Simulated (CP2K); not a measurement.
**PM3 run of BNH3F3 (SMILES [NH3+][B-](F)(F)F)**

What is the vertical singlet–triplet gap of BNH3F3 at PM3? 

The calculation is run with CP2K 2026.2.

8 further runs of the same task are left out: 4 that didn't finish, 4 set aside as unsound or not needed.

### 1 The structure to begin with

BNH3F3: 8 atoms, total charge 0, spin state singlet. As SMILES, `[NH3+][B-](F)(F)F`. The coordinates come from a PBE0-D4/def2-TZVP relaxation.

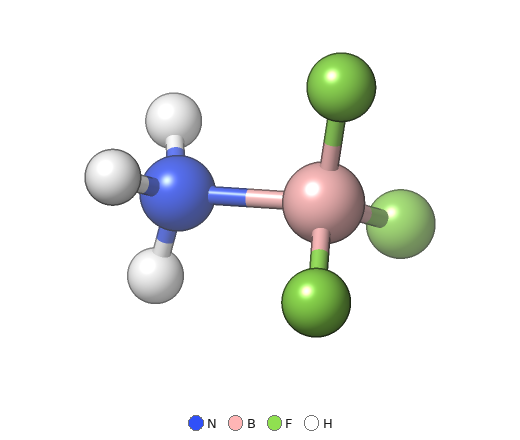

Viewed from a chosen angle; nitrogen blue, boron pink, fluorine green, hydrogen white.

### 2 The energy at PM3

Contents of molecule.pdb:

```
HETATM    1 N    MOL A   1      -0.502  -0.052   0.646  1.00  0.00           N
HETATM    2 B    MOL A   1       0.532   0.039  -0.668  1.00  0.00           B
HETATM    3 F    MOL A   1       1.521  -0.860  -0.378  1.00  0.00           F
HETATM    4 F    MOL A   1      -0.251  -0.312  -1.734  1.00  0.00           F
HETATM    5 F    MOL A   1       0.944   1.343  -0.679  1.00  0.00           F
HETATM    6 H    MOL A   1      -1.280   0.587   0.522  1.00  0.00           H
HETATM    7 H    MOL A   1      -0.006   0.195   1.497  1.00  0.00           H
HETATM    8 H    MOL A   1      -0.864  -0.996   0.739  1.00  0.00           H
END
```

Contents of qs.inp:

```
&global
  project qs
  run_type ENERGY
  print_level MEDIUM
&end global

&force_eval
  method QUICKSTEP
  &dft
    charge 0
    multiplicity 1
    &qs
      method PM3
      eps_default 1.0E-10
      &se
        &coulomb
          cutoff [angstrom] 50
          rc_range [angstrom] 0
        &end coulomb
        &exchange
          cutoff [angstrom] 50
          rc_range [angstrom] 0
        &end exchange
      &end se
    &end qs
    # cluster boundary conditions
    &poisson
      periodic NONE
      poisson_solver ANALYTIC
    &end poisson
    &scf
      scf_guess ATOMIC
      eps_scf 1.0E-07
      max_scf 100
      added_mos 2
      &diagonalization
        algorithm STANDARD
      &end diagonalization
      &mixing
        method DIRECT_P_MIXING
        alpha 0.4
      &end mixing
    &end scf
    &print
      &moments
        periodic F
        reference COM
        max_moment 1
      &end moments
      &mo ON
        energies T
        occupation_numbers T
        ndigits 6
        &each
          qs_scf 0
        &end each
        add_last NUMERIC
      &end mo
      &hirshfeld OFF
      &end hirshfeld
    &end print
  &end dft
  &subsys
    # vacuum box
    &cell
      abc [angstrom] 14.8 14.3 15.2
      periodic NONE
    &end cell
    &topology
      coord_file_name molecule.pdb
      coord_file_format PDB
      conn_file_format OFF
      &center_coordinates
      &end center_coordinates
    &end topology
  &end subsys
&end force_eval
```

Run with:

```bash
$ OMP_NUM_THREADS=1 cp2k.psmp -i qs.inp > qs.out 2>&1
```

The log of the run:

```text
CP2K| version string:                                       CP2K version 2026.2
[...]
 GLOBAL| Method name                                                        CP2K
[...]
 GLOBAL| Run type                                                         ENERGY
[...]
                             - Atoms:                                          8
[...]
                             - Spherical basis functions:                     23
[...]
 Number of electrons:                                                         32
[...]
     1 P_Mix/Diag. 0.40E+00    0.0     0.80337537       -53.7441449001 -5.37E+01
[...]
    17 DIIS/Diag.  0.88E-07    0.0     0.00000009       -58.5887838208 -1.28E-13
  *** SCF run converged in    17 steps ***
  Core-core repulsion energy [eV]:                           2441.86831727962817
  Core Hamiltonian energy [eV]:                             -2746.41613485248126
  Two-electron integral energy [eV]:                        -2579.46813732479222
  Electronic energy [eV]:                                   -4036.15020351487692
  Total energy [eV]:                                        -1594.28188623524898
  Atomic reference energy [eV]:                              1581.51524310263198
  Heat of formation [kcal/mol]:                              -294.40580793821556
[...]
 SE_DIPOLE| Moment [Debye]          3.93943680       0.34611894      -5.01343285
 SE_DIPOLE| Derivative [a.u.]       0.00000000       0.00000000       0.00000000
 ENERGY| Total FORCE_EVAL ( QS ) energy [hartree]            -58.588783820750947
[...]
```

Wall time 0.26 s (1 thread of Arm Neoverse V1, shared host).

### 3 The triplet

molecule.pdb is that of step 2.

Contents of job.inp:

```
&GLOBAL
    PROJECT job
    RUN_TYPE ENERGY
    PRINT_LEVEL MEDIUM
&END GLOBAL
&FORCE_EVAL
    METHOD QS
    &DFT
        MULTIPLICITY 3
        UKS T
        ! Quickstep
        &QS
            METHOD PM3
            EPS_DEFAULT 1.0E-10
            &SE
                &COULOMB
                    CUTOFF [angstrom] 50
                    RC_RANGE [angstrom] 0
                &END COULOMB
                &EXCHANGE
                    CUTOFF [angstrom] 50
                    RC_RANGE [angstrom] 0
                &END EXCHANGE
            &END SE
        &END QS
        &POISSON
            PERIODIC NONE
            POISSON_SOLVER ANALYTIC
        &END POISSON
        &SCF
            SCF_GUESS ATOMIC
            EPS_SCF 1.0E-07
            MAX_SCF 100
            ADDED_MOS 2
            &DIAGONALIZATION
                ALGORITHM STANDARD
            &END DIAGONALIZATION
            &MIXING
                METHOD DIRECT_P_MIXING
                ALPHA 0.4
            &END MIXING
        &END SCF
        &PRINT
            &MOMENTS
                PERIODIC F
                REFERENCE COM
                MAX_MOMENT 1
            &END MOMENTS
            &MO ON
                ENERGIES T
                OCCUPATION_NUMBERS T
                NDIGITS 6
                &EACH
                    QS_SCF 0
                &END EACH
                ADD_LAST NUMERIC
            &END MO
            &HIRSHFELD OFF
            &END HIRSHFELD
        &END PRINT
    &END DFT
    ! atoms, cell and kinds
    &SUBSYS
        ! box in angstrom
        &CELL
            ABC 14.8 14.3 15.2
            PERIODIC NONE
        &END CELL
        &TOPOLOGY
            COORD_FILE_NAME molecule.pdb
            COORD_FILE_FORMAT PDB
            CONN_FILE_FORMAT OFF
            &CENTER_COORDINATES
            &END CENTER_COORDINATES
        &END TOPOLOGY
    &END SUBSYS
&END FORCE_EVAL
```

Run with:

```bash
$ OMP_NUM_THREADS=1 cp2k.psmp -i job.inp > job.out 2>&1
```

The log of the run:

```text
CP2K| version string:                                       CP2K version 2026.2
[...]
 GLOBAL| Method name                                                        CP2K
[...]
 GLOBAL| Run type                                                         ENERGY
[...]
                             - Atoms:                                          8
[...]
                             - Spherical basis functions:                     23
[...]
 Number of electrons:                                                         17
[...]
     1 P_Mix/Diag. 0.40E+00    0.0     0.40181766       -53.7441449001 -5.37E+01
[...]
    62 DIIS/Diag.  0.66E-07    0.0     0.00000010       -58.3625215299 -1.28E-13
  *** SCF run converged in    62 steps ***
  Core-core repulsion energy [eV]:                           2441.86831727962817
  Core Hamiltonian energy [eV]:                             -2727.17829703461166
  Two-electron integral energy [eV]:                        -2605.62999286156537
  Electronic energy [eV]:                                   -4029.99329346539480
  Total energy [eV]:                                        -1588.12497618576640
  Atomic reference energy [eV]:                              1581.51524310263198
  Heat of formation [kcal/mol]:                              -152.42407799623533
[...]
 SE_DIPOLE| Moment [Debye]          2.75511287       0.23955809      -3.50186760
 SE_DIPOLE| Derivative [a.u.]       0.00000000       0.00000000       0.00000000
 ENERGY| Total FORCE_EVAL ( QS ) energy [hartree]            -58.362521529867891
[...]
```

Run time: 0.38 s. Hardware: 1 thread of Arm Neoverse V1, shared host.

### 4 Results

At PM3:

| quantity | value |
| --- | --- |
| singlet: total energy | -58.58878 Eh |
| singlet: dipole moment | 6.39 D |
| singlet: HOMO energy | -13.48 eV |
| singlet: LUMO energy | 0.29 eV |
| singlet: HOMO–LUMO gap | 13.77 eV |
| singlet: heat of formation | -294.4 kcal/mol |
| triplet: total energy | -58.36252 Eh |
| triplet: dipole moment | 4.46 D |
| triplet: HOMO energy (highest over α and β) | -7.38 eV |
| triplet: LUMO energy (lowest over α and β) | -5.82 eV |
| triplet: heat of formation | -152.4 kcal/mol |
| vertical energy of the triplet above the singlet | 6.157 eV |

**Reading.** At this shape the triplet lies 6.16 eV (594 kJ/mol) above the singlet.
